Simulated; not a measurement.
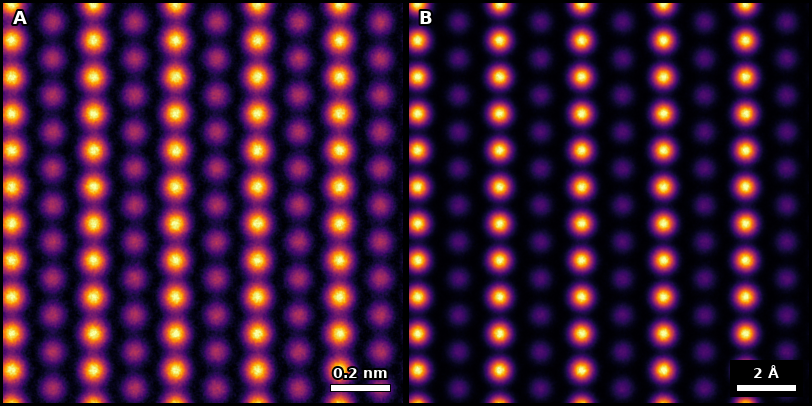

Two simulated images of the same area of AsAu (F-43m, No. 216) along [210], with a probe of 0.62 Å. One is incoherent Z contrast (Z^1.7 per atom), the other the projected potential of neutral atoms blurred by the probe (iDPC-like, thin sample). Brightness is counted from the darkest point of the image. Shot noise was added. Model: the end point of a relaxation with the program, DFT PBEsol, scalar-relativistic, plane waves, PAW; the starting structure was generated, so it need not be a known form of this composition.

> Which panel is which, and how can one tell?

B is the Z-contrast image and A the potential image. The columns of 1 As per repeat reach about 22 % of the brightest peak (1 Au) in B but about 45 % in A, mainly since the potential grows much more slowly with atomic number.

The PBEsol elastic-constant run behind this (2 atoms in its input) took 50 s of wall time on 4 threads (processor not recorded). The program was a development build.
